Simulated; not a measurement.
## 1T-SiSe2 monolayer in a perpendicular field

Aim: how the 1T-SiSe2 monolayer screens a field along its normal, and what the field does to its bands. A positive field points along +c.

Method: plane-wave DFT, PBE-D3(BJ), built-in PAW.

**1. Starting point**

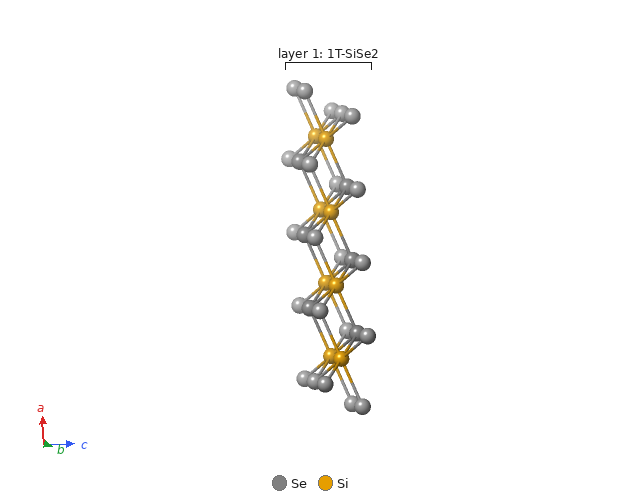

The cell as given, from the side, with the c axis across the page (selenium grey, silicon orange). 3×1×1 cells are drawn. Some periodic images of atoms are drawn too.

The cell holds 3 atoms: 2 Se and 1 Si. Its edges and angles: a = 3.510 Å, b = 3.510 Å, c = 34.608 Å, α = 90.0°, β = 90.0°, γ = 120.0°. Vacuum lies along c.

**2. Relaxation**

The starting cell is a guess, so the in-plane lattice and the atoms are relaxed first, with the slab cut off from its images along the normal.

input.yaml reads:

```yaml
crystal:
  lattice:
    - [3.51, 0.0, 0.0]
    - [-1.755, 3.0397491673, 0.0]
    - [0.0, 0.0, 34.6080497768]
  atoms:
    - { symbol: Se, position: [0.6666666667, 0.3333333333, 0.4738781904] }
    - { symbol: Si, position: [0.0, 0.0, 0.5] }
    - { symbol: Se, position: [0.3333333333, 0.6666666667, 0.5261218096] }
  periodic: [true, true, false]
kpoints:
  mp_grid: { grid: [12, 12, 1] }
hamiltonian:
  xc: pbe
  dispersion: d3bj
scf:
  occupations: { method: fermi_dirac, width: 0.05 }
  convergence: { dr2_threshold: 1.0e-09 }
relax:
  f_tol: 0.004
  max_steps: 90
  cell: {}
output:
  write_potential: true
  write_density: true
  volumetric_format: npy
```

Launch:

```sh
> dft run input.yaml --threads 2 --pin off --max-ram 3072MiB --backend cpu --events-out ev --progress --plain --runs-dir out
```

Numbers of over 12 decimals in the logs are rounded to 6 here.

Log:

```text
Warning: relax.cell: scf.convergence.dr2_threshold = 1e-9 eV is looser than the 2.15161669007e-10 eV advised for a relaxation that steers and ends on the stress (1e-10 eV for each atom of the cell: 3, times the square of relax.cell.stress_2d_tol = 0.05 N/m over 11.8 Å (the atoms' height at the walk's start and 5 Å past either face), 4.234e-2 GPa, over a crystal's default 0.05). What an SCF threshold leaves in a stress goes as its square root, and in the free energy as the threshold itself, and one threshold admits the most on a small cell: [figures from the program's tests cut] Set scf.convergence.dr2_threshold to 2.15161669007e-10 eV or tighter. [rest of the remark cut]
Engine: dft, aarch64-unknown-linux-gnu
Pseudopotentials: kind: paw
Pseudopotential: Se, paw, valence charge 16, recommended cutoff 420 eV (normal), Se.paw
Pseudopotential: Si, paw, valence charge 4, recommended cutoff 420 eV (normal), Si.paw
Functional definition: PBE
  parameter kappa = 0.804
  parameter beta = 0.066725
  exchange = pbe_x(kappa = kappa, mu = beta*pi^2/3)
  correlation = pbe_c(beta = beta)
Crystal: 3 atoms, lattice volume = 369.251 Å³
Basis set: ecut = 420 eV, 7165 PW (Γ), exchange–correlation on 48×48×480 points (8 copies of the dense FFT grid, shifted against one another)
Bands: 22, of which v1, the nominal top of the filled ones, is band 18 counted from 1 (17 counted from 0)
Symmetry: 12 space group operations
Space group: P-3m1 (ITA 164), of the structure as read, at distance tolerance 7.2e-5 Å
k-points: 19 of 144
Non-local potential: Se, projectors of the file, l = 0: 2, l = 1: 2, l = 2: 3, l = 3: 1
Non-local potential: Si, projectors of the file, l = 0: 2, l = 1: 2, l = 2: 2
PAW form: soft (Blöchl's): semilocal exchange-correlation on the pseudo side does not see the compensation charge
PAW one-centre angular grid: Se, 590 points (default); XC on 64 Gauss nodes
PAW one-centre angular grid: Si, 110 points (default); XC on 64 Gauss nodes
Initial density: superposition of atomic densities (neutral atoms: chi_scale 0, normalization atom), corrected by the library's trained network
Initial wavefunctions: pseudopotential atomic-orbital guess
Functional: x = pbe(κ = 0.804, μ = 0.219515), c = pbe(β = 0.066725)
SCF iter   1: F=—  HF=-11572.080446 eV  |F-HF|=—  |Δ(HF+E_count)|=         —  Δρ=2.00e-3  dr2=1.48e-2  ethr=1.77e-3  ⟨swp⟩=13.4  Hψ=3204  notcnv=0
preconditioner: auto → Resta (q_TF=auto, 1.851 Å⁻¹)  ε∞=1.5  [insulator: Δε(μ)=1.000 eV  Ē_g=11.478 eV  σ=0.050 eV  W_gap=1.00  n_scr=20 (ndim 8)  ℏωp=7.7 eV  f_vac=0.828  D(μ)=0.00/eV (n_scr^D=0)  ε∞_Penn≈1.5  vacuum switching on, ρ_ref=9.6e-3 e/Å³]
SCF iter   2: F=—  HF=-11572.077105 eV  |F-HF|=—  |Δ(HF+E_count)|=   3.34e-3  Δρ=9.07e-4  dr2=2.09e-3  ethr=4.12e-5  ⟨swp⟩=4.3  Hψ=1178  notcnv=0
SCF iter   3: F=—  HF=-11572.078735 eV  |F-HF|=—  |Δ(HF+E_count)|=   1.63e-3  Δρ=3.02e-4  dr2=3.34e-4  ethr=5.82e-6  ⟨swp⟩=3.8  Hψ=816  notcnv=0
SCF iter   4: F=—  HF=-11572.078875 eV  |F-HF|=—  |Δ(HF+E_count)|=   1.40e-4  Δρ=6.08e-5  dr2=1.61e-5  ethr=9.28e-7  ⟨swp⟩=3.8  Hψ=936  notcnv=0
SCF iter   5: F=—  HF=-11572.078923 eV  |F-HF|=—  |Δ(HF+E_count)|=   4.77e-5  Δρ=1.87e-5  dr2=1.62e-6  ethr=4.46e-8  ⟨swp⟩=3.4  Hψ=932  notcnv=0
SCF iter   6: F=—  HF=-11572.078945 eV  |F-HF|=—  |Δ(HF+E_count)|=   2.27e-5  Δρ=4.79e-6  dr2=7.64e-8  ethr=4.49e-9  ⟨swp⟩=4.1  Hψ=1045  notcnv=0
SCF iter   7: F=—  HF=-11572.078945 eV  |F-HF|=—  |Δ(HF+E_count)|=   2.04e-7  Δρ=9.74e-7  dr2=2.47e-9  ethr=2.12e-10  ⟨swp⟩=3.4  Hψ=812  notcnv=0
SCF iter   8: F=-11572.078945 eV  HF=-11572.078945 eV  |F-HF|=3.82e-10  |Δ(HF+E_count)|=   1.31e-8  Δρ=1.83e-7  dr2=1.47e-10  ethr=2.78e-12  ⟨swp⟩=13.3  Hψ=3402  notcnv=0
SCF 1 converged in 8 iterations: F = -11572.078945 eV  dr2 = 1.47e-10
  greatest PAW one-centre occupation: 1.000 electrons in one spin orbital (limit 2), on the Se atom at site 2 (counted from 0), in its partial waves of l = 2
relax step   1: F+E_penalty+E_count = -11572.07894549 eV  Δ(F+E_penalty+E_count) = +0.000e0 eV  max|allowed force component| = 6.888e0 eV/Å  Δτ_max = 0.0000 Å  P = +23.715 N/m  Ω = 369.251 Å³  fix = [c, alpha, beta]  reactions: c +0.000 N/m  (8 SCF iters, accepted)
Crystal: 3 atoms, lattice volume = 374.974 Å³
Basis set: ecut = 420 eV, 7273 PW (Γ), exchange–correlation on 48×48×480 points (8 copies of the dense FFT grid, shifted against one another)
Initial density: handed on by an earlier stage of this run
Initial wavefunctions: those handed on with the density
iter 1 solved again at ethr=7.09e-4 eV; its pass at ethr=3.10e-3 eV (dr2=2.55e-1 eV) is discarded
SCF iter   1: F=—  HF=-11574.443346 eV  |F-HF|=—  |Δ(HF+E_count)|=         —  Δρ=5.84e-3  dr2=2.47e-1  ethr=7.09e-4  ⟨swp⟩=1.7  Hψ=3248  notcnv=0
preconditioner: auto → Resta (q_TF=auto, 1.846 Å⁻¹)  ε∞=1.5  [insulator: Δε(μ)=1.105 eV  Ē_g=10.845 eV  σ=0.050 eV  W_gap=1.00  n_scr=20 (ndim 8)  ℏωp=7.7 eV  f_vac=0.819  D(μ)=0.00/eV (n_scr^D=0)  ε∞_Penn≈1.5  vacuum switching on, ρ_ref=8.5e-3 e/Å³]
SCF iter   2: F=—  HF=-11574.383418 eV  |F-HF|=—  |Δ(HF+E_count)|=   5.99e-2  Δρ=2.19e-3  dr2=1.86e-2  ethr=6.87e-4  ⟨swp⟩=4.5  Hψ=908  notcnv=0
SCF iter   3: F=—  HF=-11574.378277 eV  |F-HF|=—  |Δ(HF+E_count)|=   5.14e-3  Δρ=1.17e-3  dr2=2.40e-3  ethr=5.15e-5  ⟨swp⟩=3.1  Hψ=892  notcnv=0
SCF iter   4: F=—  HF=-11574.378465 eV  |F-HF|=—  |Δ(HF+E_count)|=   1.88e-4  Δρ=2.03e-4  dr2=8.42e-5  ethr=6.66e-6  ⟨swp⟩=3.2  Hψ=947  notcnv=0
SCF iter   5: F=—  HF=-11574.378548 eV  |F-HF|=—  |Δ(HF+E_count)|=   8.31e-5  Δρ=3.23e-5  dr2=2.92e-6  ethr=2.34e-7  ⟨swp⟩=2.2  Hψ=779  notcnv=0
SCF iter   6: F=—  HF=-11574.378566 eV  |F-HF|=—  |Δ(HF+E_count)|=   1.79e-5  Δρ=8.28e-6  dr2=2.73e-7  ethr=8.10e-9  ⟨swp⟩=3.8  Hψ=962  notcnv=0
SCF iter   7: F=—  HF=-11574.378566 eV  |F-HF|=—  |Δ(HF+E_count)|=   1.12e-7  Δρ=1.96e-6  dr2=8.11e-9  ethr=7.58e-10  ⟨swp⟩=3.2  Hψ=933  notcnv=0
SCF iter   8: F=-11574.378566 eV  HF=-11574.378566 eV  |F-HF|=6.44e-10  |Δ(HF+E_count)|=   1.18e-8  Δρ=3.71e-7  dr2=8.02e-10  ethr=2.78e-12  ⟨swp⟩=13.5  Hψ=3279  notcnv=0
SCF 2 converged in 8 iterations: F = -11574.378566 eV  dr2 = 8.02e-10
relax step   2: F+E_penalty+E_count = -11574.37856615 eV  Δ(F+E_penalty+E_count) = -2.300e0 eV  max|allowed force component| = 4.144e0 eV/Å  Δτ_max = 0.1950 Å  P = +8.901 N/m  Ω = 374.974 Å³  energy of the carried Pulay correction = -1.201e-4 eV  fix = [c, alpha, beta]  reactions: c +0.000 N/m  (8 SCF iters, accepted)
Crystal: 3 atoms, lattice volume = 372.751 Å³
Basis set: ecut = 420 eV, 7225 PW (Γ), exchange–correlation on 48×48×480 points (8 copies of the dense FFT grid, shifted against one another)
iter 1 solved again at ethr=2.91e-4 eV; its pass at ethr=3.10e-3 eV (dr2=1.05e-1 eV) is discarded
SCF iter   1: F=—  HF=-11575.550567 eV  |F-HF|=—  |Δ(HF+E_count)|=         —  Δρ=4.95e-3  dr2=1.03e-1  ethr=2.91e-4  ⟨swp⟩=2.1  Hψ=3146  notcnv=0
preconditioner: auto → Resta (q_TF=auto, 1.848 Å⁻¹)  ε∞=1.5  [insulator: Δε(μ)=0.954 eV  Ē_g=10.394 eV  σ=0.050 eV  W_gap=1.00  n_scr=20 (ndim 8)  ℏωp=7.7 eV  f_vac=0.807  D(μ)=0.00/eV (n_scr^D=0)  ε∞_Penn≈1.5  vacuum switching on, ρ_ref=7.8e-3 e/Å³]
SCF iter   2: F=—  HF=-11575.528048 eV  |F-HF|=—  |Δ(HF+E_count)|=   2.25e-2  Δρ=2.09e-3  dr2=1.50e-2  ethr=2.87e-4  ⟨swp⟩=4.1  Hψ=811  notcnv=0
SCF iter   3: F=—  HF=-11575.525363 eV  |F-HF|=—  |Δ(HF+E_count)|=   2.69e-3  Δρ=1.09e-3  dr2=3.50e-3  ethr=4.18e-5  ⟨swp⟩=3.2  Hψ=818  notcnv=0
SCF iter   4: F=—  HF=-11575.525210 eV  |F-HF|=—  |Δ(HF+E_count)|=   1.53e-4  Δρ=1.66e-4  dr2=1.05e-4  ethr=9.73e-6  ⟨swp⟩=2.8  Hψ=670  notcnv=0
SCF iter   5: F=—  HF=-11575.525206 eV  |F-HF|=—  |Δ(HF+E_count)|=   4.02e-6  Δρ=3.94e-5  dr2=1.07e-5  ethr=2.92e-7  ⟨swp⟩=3.6  Hψ=801  notcnv=0
SCF iter   6: F=—  HF=-11575.525199 eV  |F-HF|=—  |Δ(HF+E_count)|=   6.23e-6  Δρ=8.42e-6  dr2=3.15e-7  ethr=2.98e-8  ⟨swp⟩=3.6  Hψ=926  notcnv=0
SCF iter   7: F=—  HF=-11575.525218 eV  |F-HF|=—  |Δ(HF+E_count)|=   1.83e-5  Δρ=2.34e-6  dr2=1.37e-8  ethr=8.76e-10  ⟨swp⟩=3.8  Hψ=924  notcnv=0
SCF iter   8: F=-11575.525218 eV  HF=-11575.525218 eV  |F-HF|=6.66e-10  |Δ(HF+E_count)|=   3.43e-8  Δρ=4.57e-7  dr2=8.49e-10  ethr=2.78e-12  ⟨swp⟩=12.8  Hψ=3204  notcnv=0
SCF 3 converged in 8 iterations: F = -11575.525218 eV  dr2 = 8.49e-10
relax step   3: F+E_penalty+E_count = -11575.52521766 eV  Δ(F+E_penalty+E_count) = -1.147e0 eV  max|allowed force component| = 1.782e0 eV/Å  Δτ_max = 0.1946 Å  P = +1.183 N/m  Ω = 372.751 Å³  energy of the carried Pulay correction = -7.367e-5 eV  fix = [c, alpha, beta]  reactions: c +0.000 N/m  (8 SCF iters, accepted)
[...]
relax step   4: F+E_penalty+E_count = -11575.74020840 eV  Δ(F+E_penalty+E_count) = -2.150e-1 eV  max|allowed force component| = 6.029e-1 eV/Å  Δτ_max = 0.1959 Å  P = +0.952 N/m  Ω = 353.044 Å³  energy of the carried Pulay correction = +3.504e-4 eV  fix = [c, alpha, beta]  reactions: c +0.000 N/m  (8 SCF iters, accepted)
[...]
relax step   5: F+E_penalty+E_count = -11575.77800878 eV  Δ(F+E_penalty+E_count) = -3.780e-2 eV  max|allowed force component| = 7.498e-2 eV/Å  Δτ_max = 0.0574 Å  P = +0.105 N/m  Ω = 361.499 Å³  energy of the carried Pulay correction = +1.657e-4 eV  fix = [c, alpha, beta]  reactions: c +0.000 N/m  (8 SCF iters, accepted)
[...]
relax step   6: F+E_penalty+E_count = -11575.77840872 eV  Δ(F+E_penalty+E_count) = -3.999e-4 eV  max|allowed force component| = 4.509e-3 eV/Å  Δτ_max = 0.0055 Å  P = -0.024 N/m  Ω = 361.743 Å³  energy of the carried Pulay correction = +1.604e-4 eV  fix = [c, alpha, beta]  reactions: c -0.000 N/m  (6 SCF iters, accepted)
[...]
relax step   7: F+E_penalty+E_count = -11575.77841434 eV  Δ(F+E_penalty+E_count) = -5.622e-6 eV  max|allowed force component| = 4.436e-5 eV/Å  Δτ_max = 0.0002 Å  P = -0.001 N/m  Ω = 361.639 Å³  energy of the carried Pulay correction = +1.626e-4 eV  fix = [c, alpha, beta]  reactions: c -0.000 N/m  (5 SCF iters, accepted)
Initial wavefunctions: pseudopotential atomic-orbital guess (no wavefunctions were taken with the density)
iter 1 solved again at ethr=5.84e-7 eV; its pass at ethr=3.10e-3 eV (dr2=2.10e-4 eV) is discarded
SCF iter   1: F=—  HF=-11575.778319 eV  |F-HF|=—  |Δ(HF+E_count)|=         —  Δρ=4.58e-6  dr2=2.35e-8  ethr=5.84e-7  ⟨swp⟩=5.3  Hψ=4529  notcnv=0
eigensolver tolerance schedule: the retry pair's looser diagonalisation over-reported the residual by 8955.34 of it (diagonalisation noise at an unbounded share of the residual, at the tolerance the schedule requests for it); recorded, not acted on — ethr = c·dr2/N_el stays at c = 1.0e-1
SCF iter   2: F=—  HF=-11575.778314 eV  |F-HF|=—  |Δ(HF+E_count)|=   4.57e-6  Δρ=2.64e-6  dr2=2.55e-8  ethr=6.52e-11  ⟨swp⟩=5.3  Hψ=1415  notcnv=0
SCF iter   3: F=—  HF=-11575.778314 eV  |F-HF|=—  |Δ(HF+E_count)|=   7.32e-9  Δρ=1.39e-6  dr2=5.43e-9  ethr=6.52e-11  ⟨swp⟩=2.9  Hψ=597  notcnv=0
SCF iter   4: F=-11575.778314 eV  HF=-11575.778314 eV  |F-HF|=8.02e-10  |Δ(HF+E_count)|=   2.21e-9  Δρ=5.44e-7  dr2=3.09e-10  ethr=2.78e-12  ⟨swp⟩=14.6  Hψ=3768  notcnv=0
SCF 8 converged in 4 iterations: F = -11575.778314 eV  dr2 = 3.09e-10
relax step   8: F+E_penalty+E_count = -11575.77831439 eV  Δ(F+E_penalty+E_count) = +9.995e-5 eV  max|allowed force component| = 7.305e-5 eV/Å  Δτ_max = 0.0000 Å  P = -0.006 N/m  Ω = 361.639 Å³  fix = [c, alpha, beta]  reactions: c -0.000 N/m  stress off target by 6.29e-3 N/m on what of the cell is left free  SCF on the basis re-selected at this cell (its energy is not comparable with the rows above)  (4 SCF iters)
basis re-selected at this cell: Δ(F+E_penalty+E_count) = +9.995e-5 eV, ΔP = -0.005 N/m vs the last step (what re-selecting the basis moved, of the pressure what is left beyond the Pulay correction that the steps carried, after the strain that the cell walked since its last selection, with what the two solves' SCF thresholds leave and, on support functions, any second-order correction that the steps lacked; it is no m [...]
WARN: The input density's exchange-correlation potential varies sharply where the density is thin. Do not read a vacuum level from v_tot or v_xc, or from such a field of the output density. On a cell that repeats whose density bears no net charge and no dipole along the vacuum's axis use v_es (v_loc + v_h of the components); under efield.dipole_correction with no amplitude use v_es + v_field, which holds any external [...]
SCF converged after 4 iterations
Free energy (F): -11575.778314 eV
Harris-Foulkes:  -11575.778314 eV  (|F-HF|=8.02e-10)
Internal energy: -11575.777899 eV  (E = F + TS)
E sigma→0 (E₀):  -11575.778107 eV
Entropy (-TS):   -0.000415 eV (-0.138 meV/atom)
Fermi energy:    -5.313656 eV
--- Per-component energies (eV) ---
  E_band       = -1233.544749
  E_kinetic    = 280.925341
  E_local      = -83413.626566  (includes V_loc(G=0)·N_el)
  E_nonlocal   = -1167.895970
  E_hartree    = 41437.996401
  E_xc         = -264.874527
  E_vxc        = -244.902834  (∫ρ·V_xc dr)
  E_paw        = -4334.840139  (= ΣΔE_a)
  E_vpaw       = 435.961958  (= ΣTr[D̂ρ^β])
  E_aug_tail   = -0.001215  (compensation charges beyond the density's cutoff)
  E_ewald      = 35887.360863
  E_disp       = -0.822088  (pairwise vdW)
  E_smearing   = -0.000415  (= −TS)
  E_closure    = 0.000000  (closes the sum)
  Σ components = -11575.778314   (vs F -11575.778314, Δ=0.00e0)
--- Forces (eV/Å), atoms counted from 1 ---
  atom   1  Se     0.00000000    -0.00000000    -0.00007305
  atom   2  Si     0.00000000     0.00000000     0.00000000
  atom   3  Se    -0.00000000     0.00000000     0.00007305
  max |Σ_I F_I| component: 1.05e-30 eV/Å
--- 2D stress c σ (N/m, compression-positive) ---
       -0.006291      -0.000000      -0.000000
        0.000000      -0.006291      -0.000000
       -0.000000      -0.000000      -0.000000
  P = ½ c Tr σ = -0.0063 N/m
--- Band table (eV; the first three rows and the last of 19) ---
  k-point 0: bands = [... 14 lower, -6.0619, -6.0619, -5.8811, -5.8811, -3.1888, -1.9655, -1.1915, -1.1915]
  k-point 1: bands = [... 14 lower, -7.0340, -6.5573, -6.2300, -5.6079, -2.6618, -1.6344, -1.1484, -1.0167]
  k-point 2: bands = [... 14 lower, -7.2565, -7.1806, -6.9604, -5.5736, -2.8082, -1.3955, -0.5448, -0.2393]
  k-point 18: bands = [... 14 lower, -10.4294, -10.0145, -6.8896, -6.8896, -3.5668, -0.0967, -0.0967, 0.9826]
  the weakly bound empty levels are not read free of the cell's end (no_gap_told)
--- Relaxed structure (7 steps of the walk, 7 accepted, 1 SCFs on fresh bases) ---
  F+E_penalty+E_count = -11575.77831439 eV   max|allowed force component| = 7.305e-5 eV/Å   (the final SCF, on the basis selected at the relaxed cell)
  cell:  # Å, volume = 361.6394 Å³
    - [3.473633, 0.0, 0]
    - [-1.736817, 3.008255, 0]
    - [0, 0, 34.6080497768]
  atoms:
    - { symbol: Se, position: [0.666667, 0.333333, 0.458465] }
    - { symbol: Si, position: [0, 0, 0.500000] }
    - { symbol: Se, position: [0.333333, 0.666667, 0.541535] }
```

Wall time 31 s (2 threads of Arm Neoverse V2, shared host); peak memory 0.59 GiB; 60 s of CPU time.

The steps of the relaxation:

| step | energy less that of the first step (eV) | largest force component (eV/Å) | volume (Å³) |
| --- | --- | --- | --- |
| 1 | 0.0000 | 6.8881 | 369.25 |
| 2 | -2.2996 | 4.1438 | 374.97 |
| 3 | -3.4463 | 1.7818 | 372.75 |
| 4 | -3.6613 | 0.6029 | 353.04 |
| 5 | -3.6991 | 0.0750 | 361.50 |
| 6 | -3.6995 | 0.0045 | 361.74 |
| 7 | -3.6995 | 0.0000 | 361.64 |
| 8* | -3.6994 | 0.0001 | 361.64 |

Relaxation steps marked * repeat the geometry before them on a plane-wave basis chosen anew for their cell, so energy and pressure can jump there.

Forces are held to the 12 operations that the run works with; a distortion that breaks them can't arise in this run.

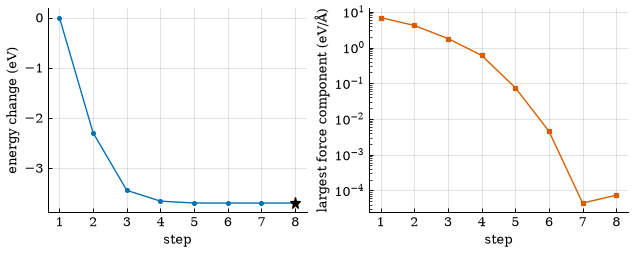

Energy and largest force along the relaxation. Stars mark steps on a basis chosen anew.

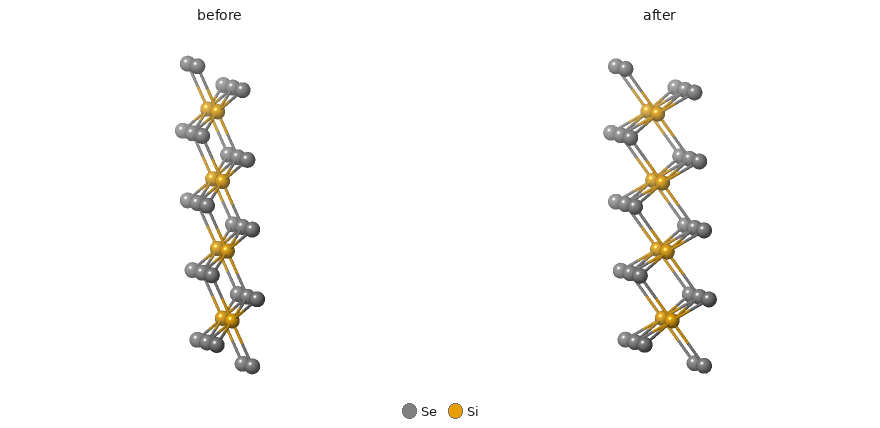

The structure before and after the relaxation, drawn at the same scale.

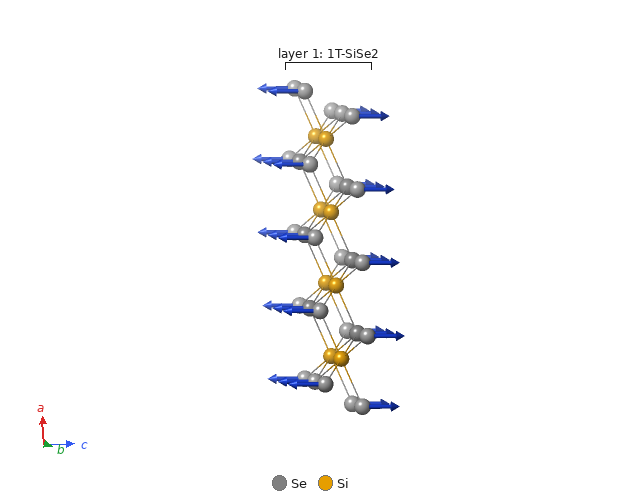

Displacements in the relaxation, exaggerated, measured against the changing cell; the longest in the cell stands for 0.53 Å. 3×1×1 cells are drawn. Some periodic images of atoms are drawn too.

| cell as run | before | after | change |
| --- | --- | --- | --- |
| a (Å) | 3.510 | 3.474 | -1.0 % |
| b (Å) | 3.510 | 3.474 | -1.0 % |

The atoms that moved most (Å, along periodic axes as changes of fractional coordinates times the final cell, across vacuum about the mean position):

| atom | dx | dy | dz | length |
| --- | --- | --- | --- | --- |
| Se1 | 0.000 | 0.000 | -0.533 | 0.533 |
| Se3 | 0.000 | 0.000 | 0.533 | 0.533 |

The relaxed structure:

```xyz
3
Lattice="3.4736 0.0000 0.0000 -1.7368 3.0083 0.0000 0.0000 0.0000 34.6080" Properties=species:S:1:pos:R:3
Se    1.7368    1.0028   15.8666
Si    0.0000    0.0000   17.3040
Se    0.0000    2.0055   18.7415
```

Numbers from this step:

```
energy at zero smearing : -11575.7781 eV
```

The lattice constant a goes from 3.510 to 3.474 Å.

[end of part 1 of 2]

[Logs are printed without paths, hosts, clocks, repeated set-up lines and the standing remarks that a program may print on its own settings, such as how far it seeks lower states.]

[Hosts, paths, dates, database ids (printed as entryN), source tags and the programs' standing remarks are cut or masked in the printed files.]

[Maps of the electrostatic potential energy from the program leave out the sawtooth potential of an applied field or a dipole correction, so their vacuum need not be flat; planar profiles and work functions include it.]
